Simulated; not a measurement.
**C₂H₁₁NSi: molecular dynamics (part 1 of 4)**

The run: molecular dynamics of C₂H₁₁NSi. Method and program: UKS B3LYP/6-31G.

It belongs to a series of runs on one base structure; here: dynamics from the highest image of the converged band. Figures and captions count atoms from 1; the log counts them from 0 in places.

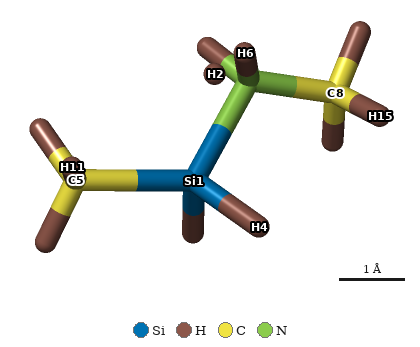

Figure 1. The structure as given in the input (stick view, seen at a tilt; atoms are numbered from 1 in the order of the input). Bond lengths as drawn: C–H 1.09 to 1.10 Å, C–N 1.49 Å, C–Si 1.91 Å, H–N 1.02 to 1.17 Å, H–Si 1.50 to 1.53 Å and N–Si 1.96 Å.

Input file
```yaml
crystal:
  periodic: [false, false, false]
  atoms:
    - { symbol: Si, position_ang: [-0.619851, -0.461328, 0.382235] }
    - { symbol: H, position_ang: [0.657768, 0.76064, 1.612866] }
    - { symbol: H, position_ang: [-1.184647, -1.128363, -0.87681] }
    - { symbol: H, position_ang: [-0.080431, -1.603491, 1.183047] }
    - { symbol: C, position_ang: [-2.102128, 0.528393, 1.080623] }
    - { symbol: H, position_ang: [1.120835, 0.786371, 0.477449] }
    - { symbol: "N", position_ang: [0.854944, 0.39578, -0.590348] }
    - { symbol: C, position_ang: [1.815639, -0.488913, -1.304632] }
    - { symbol: H, position_ang: [-3.031961, -0.03026, 0.921176] }
    - { symbol: H, position_ang: [-2.191138, 1.492462, 0.567372] }
    - { symbol: H, position_ang: [-1.950817, 0.725899, 2.143171] }
    - { symbol: H, position_ang: [0.527027, 1.167094, -1.179652] }
    - { symbol: H, position_ang: [1.307741, -1.08743, -2.066857] }
    - { symbol: H, position_ang: [2.604305, 0.103234, -1.77692] }
    - { symbol: H, position_ang: [2.272614, -1.159986, -0.572619] }
magnetization:
  spin_polarized: true
basis:
  gaussian: { orbitals: "6-31G" }
hamiltonian:
  xc: b3lyp
md:
  timestep: 0.5
  n_steps: 200
  ensemble: nve
  temperature: 100.0
  initial_velocities: maxwell_boltzmann
  seed: 9051
```

Run on 2 threads of Arm Neoverse V2, 24 GiB of memory available, shared host.

Run as:
```bash
dft run input.yaml --threads 2 --pin off --max-ram 3072MiB --backend cpu --events-out ev --progress --plain --runs-dir out
```

Output
```
Engine: dft, aarch64-unknown-linux-gnu
Functional definition: B3LYP
  parameter a0 = 0.2
  parameter ax = 0.72
  parameter ac = 0.81
  exchange = (1 - a0 - ax)*slater_x + ax*b88_x + a0*exact_x
  correlation = (1 - ac)*vwn_rpa_c + ac*lyp_c
944 factors; integrals over basis functions are off by at most 4.5e-4 eV
mean field evaluation 1: about -11609.8503 eV, gradient 4.0e1 eV
mean field evaluation 2: about -11604.2744 eV, gradient 5.1e1 eV
mean field evaluation 4: about -11617.2613 eV, gradient 2.3e0 eV
mean field evaluation 8: about -11617.2746 eV, gradient 1.1e-1 eV
mean field -11617.27466600 eV, -426.9269695038 hartree, gradient 7.1e-5 eV, S^2 0.000000; 0 other end points of the search recorded, 0 dependent functions left out
the calculation of the forces begins
reference -11617.27489445 eV, -426.9269778994 hartree; 22, 22 occupied and 40, 40 virtual orbitals, 944 factors
md step     0: t =     0.00 fs  T =   100.0 K  F+E_penalty+E_count = -11617.27466600 eV  E_kin = 0.168038 eV  conserved = -11617.10662800 eV  (25 SCF iters)
these checks for a lower state are left out or cut short: starts, cluster_reference, orbital_swaps, neighbouring_geometries, increment
944 factors; integrals over basis functions are off by at most 4.5e-4 eV
mean field evaluation 16: about -11617.2797 eV, gradient 1.4e-3 eV
mean field -11617.26849152 eV, -426.9267425958 hartree, gradient 2.6e-5 eV, S^2 0.000000; 0 other end points of the search recorded, 0 dependent functions left out
the calculation of the forces begins
reference -11617.26872035 eV, -426.9267510051 hartree; 22, 22 occupied and 40, 40 virtual orbitals, 944 factors
md step     1: t =     0.50 fs  T =    96.4 K  F+E_penalty+E_count = -11617.26849152 eV  E_kin = 0.162017 eV  conserved = -11617.10647481 eV  (26 SCF iters)
[... from here on the SCF iterations and repeated set-up lines of each step are left out, up to the last step ...]
md step     2: t =     1.00 fs  T =    86.7 K  F+E_penalty+E_count = -11617.25188512 eV  E_kin = 0.145713 eV  conserved = -11617.10617192 eV  (27 SCF iters)
md step     3: t =     1.50 fs  T =    73.6 K  F+E_penalty+E_count = -11617.22945803 eV  E_kin = 0.123639 eV  conserved = -11617.10581853 eV  (24 SCF iters)
md step     4: t =     2.00 fs  T =    60.2 K  F+E_penalty+E_count = -11617.20670043 eV  E_kin = 0.101194 eV  conserved = -11617.10550636 eV  (24 SCF iters)
md step     5: t =     2.50 fs  T =    49.5 K  F+E_penalty+E_count = -11617.18851461 eV  E_kin = 0.083212 eV  conserved = -11617.10530259 eV  (24 SCF iters)
md step     6: t =     3.00 fs  T =    43.4 K  F+E_penalty+E_count = -11617.17812208 eV  E_kin = 0.072879 eV  conserved = -11617.10524304 eV  (24 SCF iters)
md step     7: t =     3.50 fs  T =    42.3 K  F+E_penalty+E_count = -11617.17647056 eV  E_kin = 0.071139 eV  conserved = -11617.10533182 eV  (24 SCF iters)
md step     8: t =     4.00 fs  T =    45.6 K  F+E_penalty+E_count = -11617.18216131 eV  E_kin = 0.076618 eV  conserved = -11617.10554362 eV  (24 SCF iters)
md step     9: t =     4.50 fs  T =    51.2 K  F+E_penalty+E_count = -11617.19186772 eV  E_kin = 0.086042 eV  conserved = -11617.10582554 eV  (24 SCF iters)
md step    10: t =     5.00 fs  T =    56.6 K  F+E_penalty+E_count = -11617.20119932 eV  E_kin = 0.095097 eV  conserved = -11617.10610221 eV  (24 SCF iters)
md step    11: t =     5.50 fs  T =    59.3 K  F+E_penalty+E_count = -11617.20592182 eV  E_kin = 0.099636 eV  conserved = -11617.10628554 eV  (26 SCF iters)
md step    12: t =     6.00 fs  T =    57.8 K  F+E_penalty+E_count = -11617.20334572 eV  E_kin = 0.097049 eV  conserved = -11617.10629717 eV  (26 SCF iters)
md step    13: t =     6.50 fs  T =    52.0 K  F+E_penalty+E_count = -11617.19351255 eV  E_kin = 0.087408 eV  conserved = -11617.10610422 eV  (27 SCF iters)
md step    14: t =     7.00 fs  T =    44.0 K  F+E_penalty+E_count = -11617.17963427 eV  E_kin = 0.073881 eV  conserved = -11617.10575372 eV  (24 SCF iters)
md step    15: t =     7.50 fs  T =    36.8 K  F+E_penalty+E_count = -11617.16729014 eV  E_kin = 0.061912 eV  conserved = -11617.10537803 eV  (24 SCF iters)
md step    16: t =     8.00 fs  T =    34.0 K  F+E_penalty+E_count = -11617.16235329 eV  E_kin = 0.057207 eV  conserved = -11617.10514600 eV  (24 SCF iters)
md step    17: t =     8.50 fs  T =    37.6 K  F+E_penalty+E_count = -11617.16841564 eV  E_kin = 0.063242 eV  conserved = -11617.10517383 eV  (24 SCF iters)
md step    18: t =     9.00 fs  T =    47.4 K  F+E_penalty+E_count = -11617.18504374 eV  E_kin = 0.079591 eV  conserved = -11617.10545274 eV  (24 SCF iters)
md step    19: t =     9.50 fs  T =    60.7 K  F+E_penalty+E_count = -11617.20791390 eV  E_kin = 0.102061 eV  conserved = -11617.10585310 eV  (24 SCF iters)
md step    20: t =    10.00 fs  T =    74.1 K  F+E_penalty+E_count = -11617.23076949 eV  E_kin = 0.124569 eV  conserved = -11617.10620092 eV  (26 SCF iters)
md step    21: t =    10.50 fs  T =    84.3 K  F+E_penalty+E_count = -11617.24807949 eV  E_kin = 0.141712 eV  conserved = -11617.10636724 eV  (26 SCF iters)
md step    22: t =    11.00 fs  T =    89.7 K  F+E_penalty+E_count = -11617.25706159 eV  E_kin = 0.150748 eV  conserved = -11617.10631343 eV  (26 SCF iters)
md step    23: t =    11.50 fs  T =    90.6 K  F+E_penalty+E_count = -11617.25835515 eV  E_kin = 0.152274 eV  conserved = -11617.10608109 eV  (26 SCF iters)
md step    24: t =    12.00 fs  T =    89.1 K  F+E_penalty+E_count = -11617.25544539 eV  E_kin = 0.149692 eV  conserved = -11617.10575369 eV  (26 SCF iters)
md step    25: t =    12.50 fs  T =    88.1 K  F+E_penalty+E_count = -11617.25339929 eV  E_kin = 0.147981 eV  conserved = -11617.10541815 eV  (27 SCF iters)
md step    26: t =    13.00 fs  T =    90.7 K  F+E_penalty+E_count = -11617.25749727 eV  E_kin = 0.152353 eV  conserved = -11617.10514380 eV  (26 SCF iters)
md step    27: t =    13.50 fs  T =    99.5 K  F+E_penalty+E_count = -11617.27211865 eV  E_kin = 0.167143 eV  conserved = -11617.10497604 eV  (26 SCF iters)
md step    28: t =    14.00 fs  T =   116.1 K  F+E_penalty+E_count = -11617.30000033 eV  E_kin = 0.195058 eV  conserved = -11617.10494216 eV  (26 SCF iters)
md step    29: t =    14.50 fs  T =   140.9 K  F+E_penalty+E_count = -11617.34181894 eV  E_kin = 0.236760 eV  conserved = -11617.10505892 eV  (25 SCF iters)
md step    30: t =    15.00 fs  T =   173.0 K  F+E_penalty+E_count = -11617.39599057 eV  E_kin = 0.290650 eV  conserved = -11617.10534052 eV  (25 SCF iters)
md step    31: t =    15.50 fs  T =   209.9 K  F+E_penalty+E_count = -11617.45858644 eV  E_kin = 0.352786 eV  conserved = -11617.10580052 eV  (25 SCF iters)
md step    32: t =    16.00 fs  T =   248.1 K  F+E_penalty+E_count = -11617.52335191 eV  E_kin = 0.416915 eV  conserved = -11617.10643664 eV  (25 SCF iters)
md step    33: t =    16.50 fs  T =   282.6 K  F+E_penalty+E_count = -11617.58206804 eV  E_kin = 0.474891 eV  conserved = -11617.10717670 eV  (25 SCF iters)
md step    34: t =    17.00 fs  T =   308.4 K  F+E_penalty+E_count = -11617.62605930 eV  E_kin = 0.518295 eV  conserved = -11617.10776399 eV  (25 SCF iters)
md step    35: t =    17.50 fs  T =   323.0 K  F+E_penalty+E_count = -11617.65036234 eV  E_kin = 0.542688 eV  conserved = -11617.10767405 eV  (25 SCF iters)
md step    36: t =    18.00 fs  T =   330.1 K  F+E_penalty+E_count = -11617.66116977 eV  E_kin = 0.554758 eV  conserved = -11617.10641214 eV  (25 SCF iters)
md step    37: t =    18.50 fs  T =   343.4 K  F+E_penalty+E_count = -11617.68141780 eV  E_kin = 0.576973 eV  conserved = -11617.10444456 eV  (25 SCF iters)
md step    38: t =    19.00 fs  T =   379.8 K  F+E_penalty+E_count = -11617.74182631 eV  E_kin = 0.638236 eV  conserved = -11617.10359037 eV  (25 SCF iters)
md step    39: t =    19.50 fs  T =   446.1 K  F+E_penalty+E_count = -11617.85465666 eV  E_kin = 0.749599 eV  conserved = -11617.10505770 eV  (25 SCF iters)
md step    40: t =    20.00 fs  T =   529.7 K  F+E_penalty+E_count = -11617.99762962 eV  E_kin = 0.890032 eV  conserved = -11617.10759766 eV  (26 SCF iters)
md step    41: t =    20.50 fs  T =   608.3 K  F+E_penalty+E_count = -11618.13142815 eV  E_kin = 1.022208 eV  conserved = -11617.10922044 eV  (27 SCF iters)
md step    42: t =    21.00 fs  T =   666.1 K  F+E_penalty+E_count = -11618.22864395 eV  E_kin = 1.119317 eV  conserved = -11617.10932726 eV  (26 SCF iters)
md step    43: t =    21.50 fs  T =   699.9 K  F+E_penalty+E_count = -11618.28449625 eV  E_kin = 1.176053 eV  conserved = -11617.10844313 eV  (26 SCF iters)
md step    44: t =    22.00 fs  T =   716.0 K  F+E_penalty+E_count = -11618.31044054 eV  E_kin = 1.203216 eV  conserved = -11617.10722468 eV  (26 SCF iters)
md step    45: t =    22.50 fs  T =   725.0 K  F+E_penalty+E_count = -11618.32432216 eV  E_kin = 1.218239 eV  conserved = -11617.10608294 eV  (27 SCF iters)
md step    46: t =    23.00 fs  T =   736.9 K  F+E_penalty+E_count = -11618.34355530 eV  E_kin = 1.238318 eV  conserved = -11617.10523743 eV  (26 SCF iters)
md step    47: t =    23.50 fs  T =   759.6 K  F+E_penalty+E_count = -11618.38119773 eV  E_kin = 1.276353 eV  conserved = -11617.10484439 eV  (26 SCF iters)
md step    48: t =    24.00 fs  T =   796.3 K  F+E_penalty+E_count = -11618.44321292 eV  E_kin = 1.338143 eV  conserved = -11617.10506987 eV  (25 SCF iters)
md step    49: t =    24.50 fs  T =   844.9 K  F+E_penalty+E_count = -11618.52590240 eV  E_kin = 1.419833 eV  conserved = -11617.10606935 eV  (25 SCF iters)
md step    50: t =    25.00 fs  T =   896.3 K  F+E_penalty+E_count = -11618.61399124 eV  E_kin = 1.506193 eV  conserved = -11617.10779847 eV  (25 SCF iters)
md step    51: t =    25.50 fs  T =   936.0 K  F+E_penalty+E_count = -11618.68243623 eV  E_kin = 1.572846 eV  conserved = -11617.10958983 eV  (24 SCF iters)
md step    52: t =    26.00 fs  T =   951.0 K  F+E_penalty+E_count = -11618.70794682 eV  E_kin = 1.598100 eV  conserved = -11617.10984725 eV  (25 SCF iters)
md step    53: t =    26.50 fs  T =   943.4 K  F+E_penalty+E_count = -11618.69252931 eV  E_kin = 1.585274 eV  conserved = -11617.10725498 eV  (25 SCF iters)
md step    54: t =    27.00 fs  T =   937.0 K  F+E_penalty+E_count = -11618.67844568 eV  E_kin = 1.574522 eV  conserved = -11617.10392371 eV  (25 SCF iters)
md step    55: t =    27.50 fs  T =   958.0 K  F+E_penalty+E_count = -11618.71414382 eV  E_kin = 1.609776 eV  conserved = -11617.10436737 eV  (25 SCF iters)
md step    56: t =    28.00 fs  T =  1002.8 K  F+E_penalty+E_count = -11618.79322197 eV  E_kin = 1.685138 eV  conserved = -11617.10808431 eV  (25 SCF iters)
md step    57: t =    28.50 fs  T =  1041.9 K  F+E_penalty+E_count = -11618.86120869 eV  E_kin = 1.750819 eV  conserved = -11617.11038935 eV  (25 SCF iters)
md step    58: t =    29.00 fs  T =  1053.4 K  F+E_penalty+E_count = -11618.87988509 eV  E_kin = 1.770180 eV  conserved = -11617.10970525 eV  (25 SCF iters)
md step    59: t =    29.50 fs  T =  1039.5 K  F+E_penalty+E_count = -11618.85439166 eV  E_kin = 1.746779 eV  conserved = -11617.10761265 eV  (25 SCF iters)
md step    60: t =    30.00 fs  T =  1016.4 K  F+E_penalty+E_count = -11618.81371933 eV  E_kin = 1.707997 eV  conserved = -11617.10572262 eV  (25 SCF iters)
md step    61: t =    30.50 fs  T =  1000.7 K  F+E_penalty+E_count = -11618.78629092 eV  E_kin = 1.681603 eV  conserved = -11617.10468786 eV  (25 SCF iters)
md step    62: t =    31.00 fs  T =  1002.1 K  F+E_penalty+E_count = -11618.78842288 eV  E_kin = 1.683875 eV  conserved = -11617.10454776 eV  (26 SCF iters)
md step    63: t =    31.50 fs  T =  1022.0 K  F+E_penalty+E_count = -11618.82250694 eV  E_kin = 1.717340 eV  conserved = -11617.10516701 eV  (28 SCF iters)
md step    64: t =    32.00 fs  T =  1054.6 K  F+E_penalty+E_count = -11618.87864126 eV  E_kin = 1.772191 eV  conserved = -11617.10645020 eV  (24 SCF iters)
md step    65: t =    32.50 fs  T =  1087.9 K  F+E_penalty+E_count = -11618.93643250 eV  E_kin = 1.828144 eV  conserved = -11617.10828830 eV  (24 SCF iters)
md step    66: t =    33.00 fs  T =  1105.5 K  F+E_penalty+E_count = -11618.96785806 eV  E_kin = 1.857677 eV  conserved = -11617.11018065 eV  (24 SCF iters)
md step    67: t =    33.50 fs  T =  1092.6 K  F+E_penalty+E_count = -11618.94670215 eV  E_kin = 1.835974 eV  conserved = -11617.11072820 eV  (24 SCF iters)
md step    68: t =    34.00 fs  T =  1048.6 K  F+E_penalty+E_count = -11618.87031065 eV  E_kin = 1.762085 eV  conserved = -11617.10822518 eV  (24 SCF iters)
md step    69: t =    34.50 fs  T =   998.3 K  F+E_penalty+E_count = -11618.78128373 eV  E_kin = 1.677503 eV  conserved = -11617.10378045 eV  (24 SCF iters)
md step    70: t =    35.00 fs  T =   977.9 K  F+E_penalty+E_count = -11618.74578464 eV  E_kin = 1.643297 eV  conserved = -11617.10248731 eV  (25 SCF iters)
md step    71: t =    35.50 fs  T =   997.7 K  F+E_penalty+E_count = -11618.78248863 eV  E_kin = 1.676510 eV  conserved = -11617.10597828 eV  (24 SCF iters)
md step    72: t =    36.00 fs  T =  1030.5 K  F+E_penalty+E_count = -11618.84109806 eV  E_kin = 1.731615 eV  conserved = -11617.10948279 eV  (24 SCF iters)
md step    73: t =    36.50 fs  T =  1045.2 K  F+E_penalty+E_count = -11618.86630563 eV  E_kin = 1.756342 eV  conserved = -11617.10996381 eV  (26 SCF iters)
md step    74: t =    37.00 fs  T =  1033.3 K  F+E_penalty+E_count = -11618.84484719 eV  E_kin = 1.736373 eV  conserved = -11617.10847457 eV  (26 SCF iters)
md step    75: t =    37.50 fs  T =  1004.9 K  F+E_penalty+E_count = -11618.79539519 eV  E_kin = 1.688669 eV  conserved = -11617.10672589 eV  (26 SCF iters)
md step    76: t =    38.00 fs  T =   974.9 K  F+E_penalty+E_count = -11618.74368638 eV  E_kin = 1.638203 eV  conserved = -11617.10548373 eV  (26 SCF iters)
md step    77: t =    38.50 fs  T =   954.8 K  F+E_penalty+E_count = -11618.70924617 eV  E_kin = 1.604386 eV  conserved = -11617.10486063 eV  (27 SCF iters)
md step    78: t =    39.00 fs  T =   950.6 K  F+E_penalty+E_count = -11618.70220223 eV  E_kin = 1.597375 eV  conserved = -11617.10482707 eV  (26 SCF iters)
md step    79: t =    39.50 fs  T =   962.6 K  F+E_penalty+E_count = -11618.72306159 eV  E_kin = 1.617612 eV  conserved = -11617.10544936 eV  (26 SCF iters)
md step    80: t =    40.00 fs  T =   984.9 K  F+E_penalty+E_count = -11618.76182161 eV  E_kin = 1.654999 eV  conserved = -11617.10682305 eV  (26 SCF iters)
md step    81: t =    40.50 fs  T =  1005.0 K  F+E_penalty+E_count = -11618.79748744 eV  E_kin = 1.688807 eV  conserved = -11617.10868091 eV  (26 SCF iters)
md step    82: t =    41.00 fs  T =  1008.2 K  F+E_penalty+E_count = -11618.80388428 eV  E_kin = 1.694076 eV  conserved = -11617.10980791 eV  (26 SCF iters)
md step    83: t =    41.50 fs  T =   988.4 K  F+E_penalty+E_count = -11618.76914054 eV  E_kin = 1.660844 eV  conserved = -11617.10829687 eV  (25 SCF iters)
md step    84: t =    42.00 fs  T =   962.1 K  F+E_penalty+E_count = -11618.72118414 eV  E_kin = 1.616746 eV  conserved = -11617.10443802 eV  (26 SCF iters)
md step    85: t =    42.50 fs  T =   961.0 K  F+E_penalty+E_count = -11618.71767500 eV  E_kin = 1.614774 eV  conserved = -11617.10290142 eV  (26 SCF iters)
md step    86: t =    43.00 fs  T =   996.0 K  F+E_penalty+E_count = -11618.77996068 eV  E_kin = 1.673734 eV  conserved = -11617.10622715 eV  (28 SCF iters)
md step    87: t =    43.50 fs  T =  1041.4 K  F+E_penalty+E_count = -11618.86000647 eV  E_kin = 1.749973 eV  conserved = -11617.11003323 eV  (25 SCF iters)
md step    88: t =    44.00 fs  T =  1064.1 K  F+E_penalty+E_count = -11618.89874413 eV  E_kin = 1.788090 eV  conserved = -11617.11065400 eV  (25 SCF iters)
md step    89: t =    44.50 fs  T =  1054.5 K  F+E_penalty+E_count = -11618.88091708 eV  E_kin = 1.772038 eV  conserved = -11617.10887951 eV  (25 SCF iters)
md step    90: t =    45.00 fs  T =  1025.1 K  F+E_penalty+E_count = -11618.82921001 eV  E_kin = 1.722567 eV  conserved = -11617.10664299 eV  (26 SCF iters)
md step    91: t =    45.50 fs  T =   994.8 K  F+E_penalty+E_count = -11618.77658143 eV  E_kin = 1.671595 eV  conserved = -11617.10498663 eV  (27 SCF iters)
md step    92: t =    46.00 fs  T =   978.7 K  F+E_penalty+E_count = -11618.74882471 eV  E_kin = 1.644636 eV  conserved = -11617.10418865 eV  (27 SCF iters)
md step    93: t =    46.50 fs  T =   984.6 K  F+E_penalty+E_count = -11618.75870745 eV  E_kin = 1.654442 eV  conserved = -11617.10426551 eV  (27 SCF iters)
md step    94: t =    47.00 fs  T =  1011.5 K  F+E_penalty+E_count = -11618.80495589 eV  E_kin = 1.699734 eV  conserved = -11617.10522154 eV  (25 SCF iters)
md step    95: t =    47.50 fs  T =  1050.5 K  F+E_penalty+E_count = -11618.87227043 eV  E_kin = 1.765248 eV  conserved = -11617.10702281 eV  (25 SCF iters)
md step    96: t =    48.00 fs  T =  1085.2 K  F+E_penalty+E_count = -11618.93278107 eV  E_kin = 1.823491 eV  conserved = -11617.10929040 eV  (25 SCF iters)
md step    97: t =    48.50 fs  T =  1096.6 K  F+E_penalty+E_count = -11618.95355837 eV  E_kin = 1.842774 eV  conserved = -11617.11078452 eV  (24 SCF iters)
md step    98: t =    49.00 fs  T =  1075.5 K  F+E_penalty+E_count = -11618.91675233 eV  E_kin = 1.807223 eV  conserved = -11617.10952935 eV  (26 SCF iters)
md step    99: t =    49.50 fs  T =  1036.3 K  F+E_penalty+E_count = -11618.84682847 eV  E_kin = 1.741424 eV  conserved = -11617.10540401 eV  (25 SCF iters)
md step   100: t =    50.00 fs  T =  1013.8 K  F+E_penalty+E_count = -11618.80635772 eV  E_kin = 1.703494 eV  conserved = -11617.10286364 eV  (26 SCF iters)
md step   101: t =    50.50 fs  T =  1027.4 K  F+E_penalty+E_count = -11618.83175266 eV  E_kin = 1.726422 eV  conserved = -11617.10533108 eV  (27 SCF iters)
md step   102: t =    51.00 fs  T =  1058.7 K  F+E_penalty+E_count = -11618.88808038 eV  E_kin = 1.779008 eV  conserved = -11617.10907244 eV  (25 SCF iters)
md step   103: t =    51.50 fs  T =  1076.1 K  F+E_penalty+E_count = -11618.91819976 eV  E_kin = 1.808194 eV  conserved = -11617.11000534 eV  (26 SCF iters)
md step   104: t =    52.00 fs  T =  1067.5 K  F+E_penalty+E_count = -11618.90236974 eV  E_kin = 1.793818 eV  conserved = -11617.10855219 eV  (25 SCF iters)
```

Timing: the B3LYP/6-31G dynamics run behind this (15 atoms in its input) took 7 min (wall time) on 2 threads of Arm Neoverse V2. The machine was shared with other jobs. The program was a development build.
